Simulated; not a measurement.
# Na3Ru: a trial structure relaxed, part 2 of 3

Aim: relax Na3Ru from this start, TiAl3 (D0_22) type (I4/mmm, No. 139), and see where it ends.

DFT r2SCAN, scalar-relativistic, plane waves, PAW. The steps go on from the part before.

## Step 3: A loose first relaxation

File input.yaml:

```yaml
crystal:
  lattice:
    - [-2.0361589673, 2.0361589673, 4.5483031478]
    - [2.0361589673, -2.0361589673, 4.5483031478]
    - [2.0361589673, 2.0361589673, -4.5483031478]
  atoms:
    - { symbol: Na, position: [0.5, 0.5, 0.0] }
    - { symbol: Na, position: [0.25, 0.75, 0.5] }
    - { symbol: Na, position: [0.75, 0.25, 0.5] }
    - { symbol: Ru, position: [0.0, 0.0, 0.0] }
basis:
  ecutwfc: 500
kpoints:
  mp_grid: { grid: [6, 6, 6] }
hamiltonian:
  xc: r2scan
scf:
  occupations: { method: gaussian, width: 0.1 }
  lower_state_search: "off"
output:
  forces: true
  stress: true
  eigenvalues: true
relax:
  adjacent_minimum: "off"
  f_tol: 0.04
  max_steps: 70
  cell: { stress_tol: 0.4 }
```

The run is started by

```bash
> dft run input.yaml --threads 1 --pin off --max-ram 2560MiB --backend cpu --events-out ev --progress --plain --runs-dir out
```

Output:

```text
Warning: RAYON_NUM_THREADS=1 ignored (pool sized by the plan → 1); use --threads N
Engine: dft, x86_64-unknown-linux-gnu
Pseudopotentials: kind: paw
Pseudopotential: Na, paw, valence charge 9, recommended cutoff 500 eV (meta_gga), Na.paw
Pseudopotential: Ru, paw, valence charge 16, recommended cutoff 500 eV (meta_gga), Ru.paw
Functional definition: r2SCAN
  parameter k0 = 0.174
  parameter k1 = 0.065
  parameter a1 = 4.9479
  exchange = r2scan_x(k0 = k0, k1 = k1, a1 = a1)
  correlation = r2scan_c
Crystal: 4 atoms, lattice volume = 75.428 Å³
Basis set: ecut = 500 eV, 1945 PW (Γ), exchange–correlation on 160×160×160 points (64 copies of the dense FFT grid, shifted against one another)
Bands: 26, of which v1, the nominal top of the filled ones, is band 22 counted from 1 (21 counted from 0)
Symmetry: 16 space group operations
Space group: I4/mmm (ITA 139), of the structure as read, at distance tolerance 4.2e-5 Å
k-points: 30 of 216
Non-local potential: Na, projectors of the file, l = 0: 3, l = 1: 2, l = 2: 1
Non-local potential: Ru, projectors of the file, l = 0: 3, l = 1: 2, l = 2: 2, l = 3: 1
PAW form: soft (Blöchl's): semilocal exchange-correlation on the pseudo side does not see the compensation charge
PAW frozen core: Na, regenerated for the run's functional (the file was generated under x = pbe(κ = 0.804, μ = 0.2195149727645171), c = pbe(β = 0.06672455060314922))
PAW frozen core: Ru, regenerated for the run's functional (the file was generated under x = pbe(κ = 0.804, μ = 0.2195149727645171), c = pbe(β = 0.06672455060314922))
PAW one-centre angular grid: Na, 302 points (default); XC on 339 of its mesh's 2595 points in the sphere
PAW one-centre angular grid: Ru, 590 points (default); XC on 160 Gauss nodes
Initial density: superposition of atomic densities (neutral atoms: chi_scale 0, normalization atom), corrected by the library's trained network
Initial wavefunctions: pseudopotential atomic-orbital guess
Functional: x = r2scan, c = r2scan; τ floored in thin density (d = 2e-4 eV/Å³)
SCF iter   1: F=-10352.544145 eV  HF=-10352.553258 eV  |F-HF|=9.11e-3  |Δ(HF+E_count)|=         —  Δρ=1.37e-2  dr2=6.45e-2  dr2_τ=1.11e-2  ethr=1.77e-3  ⟨swp⟩=4.6  Hψ=2835  notcnv=0
preconditioner: auto → Kerker (q_TF=auto, 2.484 Å⁻¹)  [metal: Δε(μ)=0.019 eV  Ē_g=4.216 eV  σ=0.100 eV  W_gap=0.11  n_scr=14 (ndim 8)  ℏωp=14.2 eV  f_vac=0.000  D(μ)=6.84/eV (n_scr^D=92)]
SCF iter   2: F=-10352.560875 eV  HF=-10352.572032 eV  |F-HF|=1.12e-2  |Δ(HF+E_count)|=   1.88e-2  Δρ=5.52e-3  dr2=2.44e-2  dr2_τ=1.76e-3  ethr=1.50e-4  ⟨swp⟩=2.2  Hψ=1682  notcnv=0  defer=5
SCF iter   3: F=-10352.571841 eV  HF=-10352.571249 eV  |F-HF|=5.92e-4  |Δ(HF+E_count)|=   7.84e-4  Δρ=3.22e-3  dr2=4.18e-3  dr2_τ=9.92e-4  ethr=5.68e-5  ⟨swp⟩=2.0  Hψ=1006  notcnv=0  defer=5
SCF iter   4: F=-10352.571635 eV  HF=-10352.572348 eV  |F-HF|=7.13e-4  |Δ(HF+E_count)|=   1.10e-3  Δρ=1.59e-3  dr2=2.47e-3  dr2_τ=1.20e-4  ethr=9.72e-6  ⟨swp⟩=2.0  Hψ=1314  notcnv=0  defer=5
SCF iter   5: F=-10352.572692 eV  HF=-10352.572629 eV  |F-HF|=6.23e-5  |Δ(HF+E_count)|=   2.81e-4  Δρ=4.43e-4  dr2=1.77e-4  dr2_τ=6.97e-6  ethr=5.74e-6  ⟨swp⟩=2.0  Hψ=994  notcnv=0  defer=5
SCF iter   6: F=-10352.572729 eV  HF=-10352.572721 eV  |F-HF|=8.04e-6  |Δ(HF+E_count)|=   9.17e-5  Δρ=1.94e-4  dr2=3.24e-5  dr2_τ=1.38e-6  ethr=4.11e-7  ⟨swp⟩=2.0  Hψ=1068  notcnv=0  defer=5
SCF iter   7: F=-10352.572746 eV  HF=-10352.572744 eV  |F-HF|=1.78e-6  |Δ(HF+E_count)|=   2.31e-5  Δρ=6.14e-5  dr2=2.39e-6  dr2_τ=1.04e-7  ethr=7.54e-8  ⟨swp⟩=2.2  Hψ=1132  notcnv=0  defer=5
SCF iter   8: F=-10352.572747 eV  HF=-10352.572747 eV  |F-HF|=8.27e-8  |Δ(HF+E_count)|=   2.56e-6  Δρ=1.49e-5  dr2=2.36e-7  dr2_τ=5.10e-9  ethr=5.55e-9  ⟨swp⟩=2.0  Hψ=1181  notcnv=0  defer=5
SCF iter   9: F=-10352.572747 eV  HF=-10352.572747 eV  |F-HF|=1.39e-8  |Δ(HF+E_count)|=   1.48e-7  Δρ=6.05e-6  dr2=5.15e-8  dr2_τ=1.04e-9  ethr=2.33e-10  ⟨swp⟩=5.9  Hψ=3349  notcnv=0
SCF 1 converged in 9 iterations: F = -10352.572747 eV  dr2 = 5.15e-8
relax step   1: F+E_penalty+E_count = -10352.57274690 eV  Δ(F+E_penalty+E_count) = +0.000e0 eV  max|allowed force component| = 2.711e-18 eV/Å  Δτ_max = 0.0000 Å  P = +5.235 GPa  Ω = 75.428 Å³  (9 SCF iters, dr2 threshold 1.00e-7 eV, accepted)
Crystal: 4 atoms, lattice volume = 84.827 Å³
Basis set: ecut = 500 eV, 2161 PW (Γ), exchange–correlation on 160×160×160 points (64 copies of the dense FFT grid, shifted against one another)
Initial density: handed on by an earlier stage of this run
Initial wavefunctions: those handed on with the density
iter 1 solved again at ethr=9.10e-4 eV; its pass at ethr=3.10e-3 eV (dr2=3.91e-1 eV) is discarded
SCF iter   1: F=-10352.399415 eV  HF=-10352.182829 eV  |F-HF|=2.17e-1  |Δ(HF+E_count)|=         —  Δρ=1.70e-2  dr2=4.02e-1  dr2_τ=2.99e-1  ethr=9.10e-4  ⟨swp⟩=1.0  Hψ=3922  notcnv=0
preconditioner: auto → Kerker (q_TF=auto, 2.436 Å⁻¹)  [metal: Δε(μ)=0.032 eV  Ē_g=3.834 eV  σ=0.100 eV  W_gap=0.18  n_scr=14 (ndim 8)  ℏωp=13.4 eV  f_vac=0.000  D(μ)=7.12/eV (n_scr^D=92)]
SCF iter   2: F=-10352.575579 eV  HF=-10352.758887 eV  |F-HF|=1.83e-1  |Δ(HF+E_count)|=   5.76e-1  Δρ=1.32e-2  dr2=2.21e-1  dr2_τ=4.52e-2  ethr=9.10e-4  ⟨swp⟩=2.0  Hψ=1621  notcnv=0
SCF iter   3: F=-10352.736689 eV  HF=-10352.737881 eV  |F-HF|=1.19e-3  |Δ(HF+E_count)|=   2.10e-2  Δρ=2.97e-3  dr2=5.03e-3  dr2_τ=6.71e-4  ethr=5.14e-4  ⟨swp⟩=1.6  Hψ=1165  notcnv=0
SCF iter   4: F=-10352.735599 eV  HF=-10352.739185 eV  |F-HF|=3.59e-3  |Δ(HF+E_count)|=   1.30e-3  Δρ=1.88e-3  dr2=4.45e-3  dr2_τ=2.78e-4  ethr=1.17e-5  ⟨swp⟩=2.2  Hψ=1509  notcnv=0
SCF iter   5: F=-10352.738172 eV  HF=-10352.738973 eV  |F-HF|=8.01e-4  |Δ(HF+E_count)|=   2.11e-4  Δρ=9.70e-4  dr2=1.11e-3  dr2_τ=1.59e-5  ethr=1.04e-5  ⟨swp⟩=1.0  Hψ=899  notcnv=0
SCF iter   6: F=-10352.738821 eV  HF=-10352.738970 eV  |F-HF|=1.50e-4  |Δ(HF+E_count)|=   3.22e-6  Δρ=5.59e-4  dr2=2.68e-4  dr2_τ=1.12e-5  ethr=2.58e-6  ⟨swp⟩=1.2  Hψ=906  notcnv=0
SCF iter   7: F=-10352.738923 eV  HF=-10352.738971 eV  |F-HF|=4.85e-5  |Δ(HF+E_count)|=   1.03e-6  Δρ=3.35e-4  dr2=9.59e-5  dr2_τ=4.70e-6  ethr=6.24e-7  ⟨swp⟩=1.3  Hψ=788  notcnv=0
SCF iter   8: F=-10352.738939 eV  HF=-10352.738968 eV  |F-HF|=2.98e-5  |Δ(HF+E_count)|=   2.86e-6  Δρ=2.36e-4  dr2=4.84e-5  dr2_τ=2.79e-6  ethr=2.23e-7  ⟨swp⟩=1.5  Hψ=792  notcnv=0
SCF iter   9: F=-10352.738954 eV  HF=-10352.738963 eV  |F-HF|=8.44e-6  |Δ(HF+E_count)|=   5.84e-6  Δρ=1.13e-4  dr2=1.16e-5  dr2_τ=7.18e-7  ethr=1.13e-7  ⟨swp⟩=1.6  Hψ=821  notcnv=0
SCF iter  10: F=-10352.738961 eV  HF=-10352.738961 eV  |F-HF|=3.35e-8  |Δ(HF+E_count)|=   1.76e-6  Δρ=8.09e-6  dr2=1.01e-7  dr2_τ=4.19e-9  ethr=9.30e-10  ⟨swp⟩=3.5  Hψ=3320  notcnv=0
SCF 2 converged in 10 iterations: F = -10352.738961 eV  dr2 = 1.01e-7
relax step   2: F+E_penalty+E_count = -10352.73896074 eV  Δ(F+E_penalty+E_count) = -1.662e-1 eV  max|allowed force component| = 3.036e-18 eV/Å  Δτ_max = 0.0000 Å  P = +0.823 GPa  Ω = 84.827 Å³  energy of the carried Pulay correction = -2.114e-3 eV  (10 SCF iters, dr2 threshold 4.00e-7 eV, accepted)
Crystal: 4 atoms, lattice volume = 86.897 Å³
Basis set: ecut = 500 eV, 2201 PW (Γ), exchange–correlation on 160×160×160 points (64 copies of the dense FFT grid, shifted against one another)
iter 1 solved again at ethr=5.18e-5 eV; its pass at ethr=3.10e-3 eV (dr2=2.23e-2 eV) is discarded
SCF iter   1: F=-10352.732810 eV  HF=-10352.711386 eV  |F-HF|=2.14e-2  |Δ(HF+E_count)|=         —  Δρ=4.30e-3  dr2=2.28e-2  dr2_τ=2.12e-2  ethr=5.18e-5  ⟨swp⟩=1.3  Hψ=3839  notcnv=0
preconditioner: auto → Kerker (q_TF=auto, 2.426 Å⁻¹)  [metal: Δε(μ)=0.055 eV  Ē_g=3.738 eV  σ=0.100 eV  W_gap=0.31  n_scr=14 (ndim 8)  ℏωp=13.2 eV  f_vac=0.000  D(μ)=7.45/eV (n_scr^D=92)]
SCF iter   2: F=-10352.744987 eV  HF=-10352.753307 eV  |F-HF|=8.32e-3  |Δ(HF+E_count)|=   4.19e-2  Δρ=3.13e-3  dr2=1.07e-2  dr2_τ=2.26e-3  ethr=5.18e-5  ⟨swp⟩=2.0  Hψ=1559  notcnv=0
SCF iter   3: F=-10352.752213 eV  HF=-10352.752279 eV  |F-HF|=6.52e-5  |Δ(HF+E_count)|=   1.03e-3  Δρ=1.01e-3  dr2=5.57e-4  dr2_τ=3.71e-5  ethr=2.50e-5  ⟨swp⟩=1.9  Hψ=982  notcnv=0
SCF iter   4: F=-10352.752327 eV  HF=-10352.752319 eV  |F-HF|=7.53e-6  |Δ(HF+E_count)|=   4.08e-5  Δρ=5.16e-4  dr2=9.78e-5  dr2_τ=2.67e-5  ethr=1.30e-6  ⟨swp⟩=2.0  Hψ=1378  notcnv=0
SCF iter   5: F=-10352.752331 eV  HF=-10352.752352 eV  |F-HF|=2.10e-5  |Δ(HF+E_count)|=   3.24e-5  Δρ=2.34e-4  dr2=5.12e-5  dr2_τ=2.26e-6  ethr=2.27e-7  ⟨swp⟩=2.0  Hψ=936  notcnv=0
SCF iter   6: F=-10352.752352 eV  HF=-10352.752358 eV  |F-HF|=5.95e-6  |Δ(HF+E_count)|=   6.40e-6  Δρ=1.10e-4  dr2=1.48e-5  dr2_τ=4.25e-7  ethr=1.19e-7  ⟨swp⟩=2.0  Hψ=919  notcnv=0
SCF iter   7: F=-10352.752355 eV  HF=-10352.752358 eV  |F-HF|=3.64e-6  |Δ(HF+E_count)|=   2.88e-7  Δρ=8.70e-5  dr2=6.96e-6  dr2_τ=2.22e-7  ethr=3.44e-8  ⟨swp⟩=2.0  Hψ=903  notcnv=0
SCF iter   8: F=-10352.752356 eV  HF=-10352.752358 eV  |F-HF|=1.30e-6  |Δ(HF+E_count)|=   9.03e-7  Δρ=5.89e-5  dr2=2.83e-6  dr2_τ=1.09e-7  ethr=1.62e-8  ⟨swp⟩=1.1  Hψ=784  notcnv=0
SCF iter   9: F=-10352.752357 eV  HF=-10352.752357 eV  |F-HF|=3.02e-7  |Δ(HF+E_count)|=   2.87e-7  Δρ=2.76e-5  dr2=6.23e-7  dr2_τ=2.54e-8  ethr=6.59e-9  ⟨swp⟩=1.7  Hψ=803  notcnv=0
SCF iter  10: F=-10352.752357 eV  HF=-10352.752357 eV  |F-HF|=2.40e-9  |Δ(HF+E_count)|=   5.40e-8  Δρ=2.11e-6  dr2=3.00e-9  dr2_τ=2.19e-10  ethr=9.30e-10  ⟨swp⟩=4.1  Hψ=2812  notcnv=0
SCF 3 converged in 10 iterations: F = -10352.752357 eV  dr2 = 3.00e-9
relax step   3: F+E_penalty+E_count = -10352.75235724 eV  Δ(F+E_penalty+E_count) = -1.340e-2 eV  max|allowed force component| = 1.084e-18 eV/Å  Δτ_max = 0.0000 Å  P = +0.163 GPa  Ω = 86.897 Å³  energy of the carried Pulay correction = -2.554e-3 eV  (10 SCF iters, dr2 threshold 4.00e-7 eV, accepted)
[... 15 lines left out ...]
relax step   4: F+E_penalty+E_count = -10352.75845694 eV  Δ(F+E_penalty+E_count) = -6.100e-3 eV  max|allowed force component| = 1.572e-18 eV/Å  Δτ_max = 0.0000 Å  P = +0.080 GPa  Ω = 87.302 Å³  energy of the carried Pulay correction = -2.650e-3 eV  (10 SCF iters, dr2 threshold 4.00e-7 eV, accepted)
Basis set: ecut = 500 eV, 2185 PW (Γ), exchange–correlation on 180×180×180 points (64 copies of the dense FFT grid, shifted against one another)
Initial wavefunctions: pseudopotential atomic-orbital guess (no wavefunctions were taken with the density)
iter 1 solved again at ethr=6.28e-8 eV; its pass at ethr=3.10e-3 eV (dr2=2.70e-5 eV) is discarded
SCF iter   1: F=-10352.762345 eV  HF=-10352.754392 eV  |F-HF|=7.95e-3  |Δ(HF+E_count)|=         —  Δρ=8.35e-4  dr2=3.26e-5  dr2_τ=1.10e-4  ethr=6.28e-8  ⟨swp⟩=3.0  Hψ=5360  notcnv=0
preconditioner: auto → Kerker (q_TF=auto, 2.425 Å⁻¹)  [metal: Δε(μ)=0.043 eV  Ē_g=3.707 eV  σ=0.100 eV  W_gap=0.24  n_scr=14 (ndim 8)  ℏωp=13.2 eV  f_vac=0.000  D(μ)=7.75/eV (n_scr^D=100)]
SCF iter   2: F=-10352.762417 eV  HF=-10352.759987 eV  |F-HF|=2.43e-3  |Δ(HF+E_count)|=   5.59e-3  Δρ=4.29e-4  dr2=1.24e-5  dr2_τ=1.03e-4  ethr=6.28e-8  ⟨swp⟩=2.0  Hψ=1526  notcnv=0
SCF iter   3: F=-10352.762432 eV  HF=-10352.762005 eV  |F-HF|=4.27e-4  |Δ(HF+E_count)|=   2.02e-3  Δρ=1.85e-4  dr2=4.12e-6  dr2_τ=1.83e-5  ethr=2.88e-8  ⟨swp⟩=2.0  Hψ=1346  notcnv=0
SCF iter   4: F=-10352.762501 eV  HF=-10352.762500 eV  |F-HF|=1.04e-6  |Δ(HF+E_count)|=   4.95e-4  Δρ=2.63e-5  dr2=9.12e-7  dr2_τ=1.29e-7  ethr=9.59e-9  ⟨swp⟩=2.0  Hψ=1406  notcnv=0
SCF iter   5: F=-10352.762502 eV  HF=-10352.762502 eV  |F-HF|=8.40e-8  |Δ(HF+E_count)|=   1.58e-6  Δρ=1.05e-5  dr2=1.46e-7  dr2_τ=7.67e-9  ethr=2.12e-9  ⟨swp⟩=2.0  Hψ=912  notcnv=0
SCF iter   6: F=-10352.762502 eV  HF=-10352.762502 eV  |F-HF|=6.94e-9  |Δ(HF+E_count)|=   1.64e-7  Δρ=3.36e-6  dr2=1.59e-8  dr2_τ=9.75e-10  ethr=3.40e-10  ⟨swp⟩=2.0  Hψ=1224  notcnv=0
SCF iter   7: F=-10352.762502 eV  HF=-10352.762502 eV  |F-HF|=1.01e-9  |Δ(HF+E_count)|=   1.13e-8  Δρ=1.58e-6  dr2=3.03e-9  dr2_τ=2.15e-10  ethr=3.69e-11  ⟨swp⟩=2.1  Hψ=1194  notcnv=0
SCF iter   8: F=-10352.762502 eV  HF=-10352.762502 eV  |F-HF|=1.78e-10  |Δ(HF+E_count)|=   1.30e-9  Δρ=6.75e-7  dr2=5.22e-10  dr2_τ=2.94e-11  ethr=5.95e-12  ⟨swp⟩=4.0  Hψ=2353  notcnv=0
SCF 5 converged in 8 iterations: F = -10352.762502 eV  dr2 = 5.22e-10
relax step   5: F+E_penalty+E_count = -10352.76250207 eV  Δ(F+E_penalty+E_count) = -4.045e-3 eV  max|allowed force component| = 6.505e-19 eV/Å  Δτ_max = 0.0000 Å  P = +0.105 GPa  Ω = 87.302 Å³  stress off target by 1.68e-1 GPa  SCF on the basis re-selected at this cell (its energy is not comparable with the rows above)  (8 SCF iters)
basis re-selected at this cell: Δ(F+E_penalty+E_count) = -4.045e-3 eV, ΔP = +0.025 GPa vs the last step (what re-selecting the basis moved, of the pressure what is left beyond the Pulay correction that the steps carried, after the strain that the cell walked since its last selection, with what the two solves' SCF thresholds leave and, on support functions, any second-order correction that the steps lacked; it is no measure of the basis error at this ecutwfc). The dense FFT grid was sized anew with the basis: this SCF ran on 45×45×45 points, the steps before it on 40×40×40, so part of this shift can come from that change (see relax.cell in the input reference). This SCF's stress stands 1.68e-1 GPa from its target on what of the cell is left free (relax.cell.stress_tol is 4.00e-1 GPa) and its largest allowed force component is 6.51e-19 eV/Å (relax.f_tol is 4.00e-2 eV/Å): within both
SCF converged after 8 iterations
Free energy (F): -10352.762502 eV
Harris-Foulkes:  -10352.762502 eV  (|F-HF|=1.78e-10)
Internal energy: -10352.723770 eV  (E = F + TS)
E sigma→0 (E₀):  -10352.743136 eV
Entropy (-TS):   -0.038732 eV (-9.683 meV/atom)
Fermi energy:    5.750053 eV
--- Per-component energies (eV) ---
  E_band       = -928.497260
  E_kinetic    = 880.051366
  E_local      = -5836.745523  (includes V_loc(G=0)·N_el)
  E_nonlocal   = 697.530344
  E_hartree    = 2057.464732
  E_xc         = -290.538514
  E_vxc        = -426.960079  (∫ρ·V_xc dr)
  E_paw        = -4284.533426  (= ΣΔE_a)
  E_vpaw       = -390.767976  (= ΣTr[D̂ρ^β])
  E_aug_tail   = 0.000087  (compensation charges beyond the density's cutoff)
  E_vtau       = 33.465097  (kinetic-family band-sum trace: ∫τ·v_τ [+ j·A + Jᵃ·Aᵃ] dr)
  E_ewald      = -3575.563079
  E_core_change = -0.389757  (= ΣΔE_core)
  E_smearing   = -0.038732  (= −TS)
  E_closure    = 0.000000  (closes the sum)
  Σ components = -10352.762502   (vs F -10352.762502, Δ=0.00e0)
--- Forces (eV/Å), atoms counted from 1 ---
  atom   1  Na     0.00000000     0.00000000     0.00000000
  atom   2  Na     0.00000000    -0.00000000     0.00000000
  atom   3  Na    -0.00000000    -0.00000000     0.00000000
  atom   4  Ru    -0.00000000    -0.00000000     0.00000000
  max |Σ_I F_I| component: 8.67e-19 eV/Å
--- Stress (GPa, compression-positive) ---
        0.168357       0.000000       0.000000
        0.000000       0.168357       0.000000
        0.000000       0.000000      -0.020817
  P = ⅓ Tr σ = 0.1053 GPa (1.053 kbar)
--- Band table (eV; the first three rows and the last of 30) ---
  k-point 0: bands = ["-67.0813", "-48.5761", "-48.5608", "-48.3310", "-36.3980", "-36.3980", "-36.3001", "-19.0688", "-19.0688", "-18.9936", "-18.9686", "-18.9686", "-18.9438", "-18.8058", "-18.7266", "-18.7266", "1.7906", "5.1624", "5.2548", "5.5505", "5.5505", "5.6804", "9.0222", "10.8128", "11.1860", "11.2418"]
  k-point 1: bands = ["-67.0813", "-48.5742", "-48.5626", "-48.3311", "-36.3985", "-36.3985", "-36.3000", "-19.0764", "-19.0409", "-18.9984", "-18.9843", "-18.9658", "-18.9501", "-18.8083", "-18.7290", "-18.7248", "2.2843", "5.3173", "5.3958", "5.4167", "5.4840", "5.5486", "9.0778", "10.0371", "10.0704", "10.1493"]
  k-point 2: bands = ["-67.0813", "-48.5702", "-48.5663", "-48.3311", "-36.3995", "-36.3994", "-36.2999", "-19.0903", "-19.0581", "-18.9846", "-18.9657", "-18.9638", "-18.9585", "-18.8147", "-18.7318", "-18.7215", "3.6343", "5.1483", "5.2422", "5.4491", "5.6951", "5.7801", "8.0722", "8.4516", "8.6581", "10.5172"]
  k-point 29: bands = ["-67.0813", "-48.5759", "-48.5608", "-48.3313", "-36.3981", "-36.3981", "-36.3000", "-19.0721", "-19.0721", "-18.9742", "-18.9670", "-18.9670", "-18.9415", "-18.8303", "-18.7245", "-18.7245", "3.3257", "4.2017", "5.0629", "5.6459", "5.7096", "5.7096", "5.7117", "9.8716", "9.8716", "11.0214"]
--- Relaxed structure (4 steps of the walk, 4 accepted, 1 SCFs on fresh bases) ---
  F+E_penalty+E_count = -10352.76250207 eV   max|allowed force component| = 6.505e-19 eV/Å   (the final SCF, on the basis selected at the relaxed cell)
  cell:  # Å, volume = 87.3025 Å³
    - [-2.1820958676027526, 2.1820958676027526, 4.58372870459048]
    - [2.1820958676027526, -2.1820958676027526, 4.58372870459048]
    - [2.1820958676027526, 2.1820958676027526, -4.58372870459048]
  atoms:
    - { symbol: Na, position: [0.5, 0.5, -2.2014937517248667e-34] }
    - { symbol: Na, position: [0.25000000000000006, 0.75, 0.5] }
    - { symbol: Na, position: [0.75, 0.25000000000000006, 0.5] }
    - { symbol: Ru, position: [-5.60232086989368e-36, -2.125101223238042e-34, -2.1281945292402223e-34] }
```

Wall time 32 s (1 thread of Intel Xeon 6975P-C (Granite Rapids), shared host); peak memory 0.85 GiB.

Step by step:

```
step  energy from step 1 (eV/cell)  largest force component (eV/Å)  pressure (GPa)  volume (Å³)
   1                        0.0000                          0.0000            5.24        75.43
   2                       -0.1662                          0.0000            0.82        84.83
   3                       -0.1796                          0.0000            0.16        86.90
   4                       -0.1857                          0.0000            0.08        87.30
   5                       -0.1898                          0.0000            0.11        87.30
```

Step 1 is the start. Step 5 repeats the geometry before it on a plane-wave basis chosen anew for that cell, so its energy need not be comparable with the rows above.

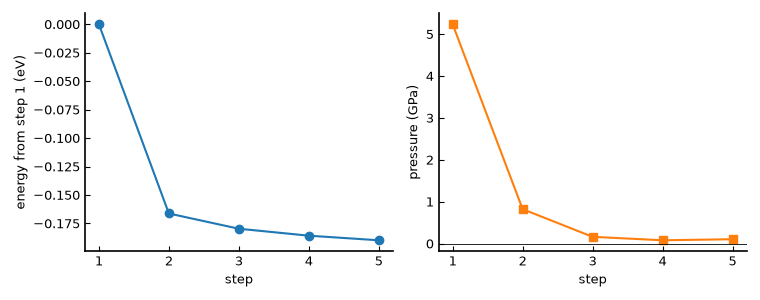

Energy and pressure along the relaxation.

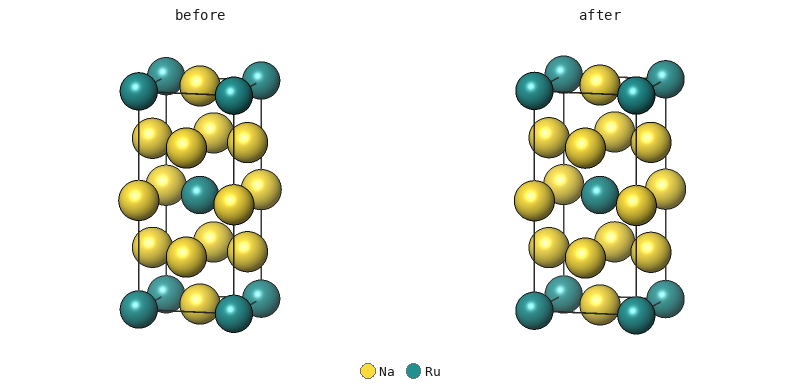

The structure before (left) and after (right) the relaxation, drawn at the same scale.

Lengths and angles in the start's conventional setting:

|  | before | after | change |
| --- | --- | --- | --- |
| a (Å) | 4.072 | 4.364 | +7.2 % |
| b (Å) | 4.072 | 4.364 | +7.2 % |
| c (Å) | 9.097 | 9.167 | +0.8 % |
| volume (Å³/atom) | 18.86 | 21.83 | +15.7 % |
| shortest distance (Å) | 2.880 | 3.086 | +7.2 % |
| space group (0.01 Å) | I4/mmm | I4/mmm | same |

The run keeps the 16 symmetry operations of the start, so it could not have lowered the symmetry.

(Part 2 of 3 ends here.)
